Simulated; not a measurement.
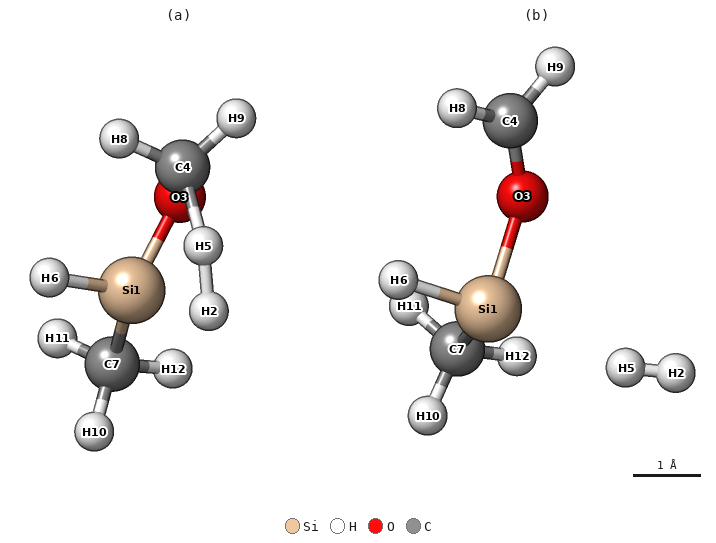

The structure of C2H8OSi (coarse preliminary run) before (left) and after (right) a saddle-point search, at one scale.

A ball-and-stick model, seen from a free direction.

The reaction that was planned forms H2–H5, Si1–C4 and breaks Si1–H2, C4–H5 (atoms numbered from 1 in input order).

Computed with RKS PBE0-D4/def2-SVP.

The input:
```yaml
crystal:
  periodic: [false, false, false]
  atoms:
    - {symbol: Si, position_ang: [-0.271071, 0.101065, -0.218314]}
    - {symbol: H, position_ang: [-0.899777, -1.552593, 0.382410]}
    - {symbol: O, position_ang: [1.118876, -0.014061, 0.626259]}
    - {symbol: C, position_ang: [0.474965, -0.428509, 1.780276]}
    - {symbol: H, position_ang: [-0.492902, -1.270184, 1.242670]}
    - {symbol: H, position_ang: [-1.295718, 0.942074, 0.457505]}
    - {symbol: C, position_ang: [0.007218, 0.625755, -1.989497]}
    - {symbol: H, position_ang: [0.024512, 0.394012, 2.362131]}
    - {symbol: H, position_ang: [1.154347, -1.002666, 2.427869]}
    - {symbol: H, position_ang: [-0.911449, 0.469069, -2.579706]}
    - {symbol: H, position_ang: [0.270030, 1.696135, -2.044696]}
    - {symbol: H, position_ang: [0.820970, 0.039903, -2.446808]}
basis:
  gaussian: {orbitals: def2-SVP}
hamiltonian: {xc: pbe0, dispersion: d4}
saddle:
  f_tol: 0.04
  max_steps: 70
  order_check: false
  mode_guess:
    - [0.6759, 0.6442, 0.5877]
    - [0.0734, -0.6006, 1.1882]
    - [0.0000, 0.0000, 0.0000]
    - [0.3565, 0.8461, -0.5227]
    - [-1.1058, -0.8897, -1.2532]
    - [0.0000, 0.0000, 0.0000]
    - [0.0000, 0.0000, 0.0000]
    - [0.0000, 0.0000, 0.0000]
    - [0.0000, 0.0000, 0.0000]
    - [0.0000, 0.0000, 0.0000]
    - [0.0000, 0.0000, 0.0000]
    - [0.0000, 0.0000, 0.0000]
```

What changed between the two?

Answer. The relaxation stopped without meeting its thresholds, so the last structure isn't shown to be converged. The largest move after the best rigid fit is that of H5, 3.36 Å. Largest moves by element: H 3.36 Å, C 1.32 Å, Si 0.30 Å, O 0.29 Å. Near-neighbour distances that change, for instance: C4–H5 1.391 → 5.964 Å, Si1–H2 1.868 → 5.162 Å, Si1–H5 2.016 → 4.864 Å, Si1–C4 2.198 → 2.847 Å. Bond angles that change, for instance: Si1–O3–C4 93.2° → 134.8°, O3–Si1–H6 113.1° → 95.0°, O3–Si1–C7 112.6° → 96.7°. Among other motions, torsion angles change about Si1–O3 by about 30°. The search stopped after 70 steps with a largest force component of 0.058 eV/Å and a curvature of 0.03 eV/Å² along the mode that it followed. The run took roughly 30 core-minutes on a shared host.
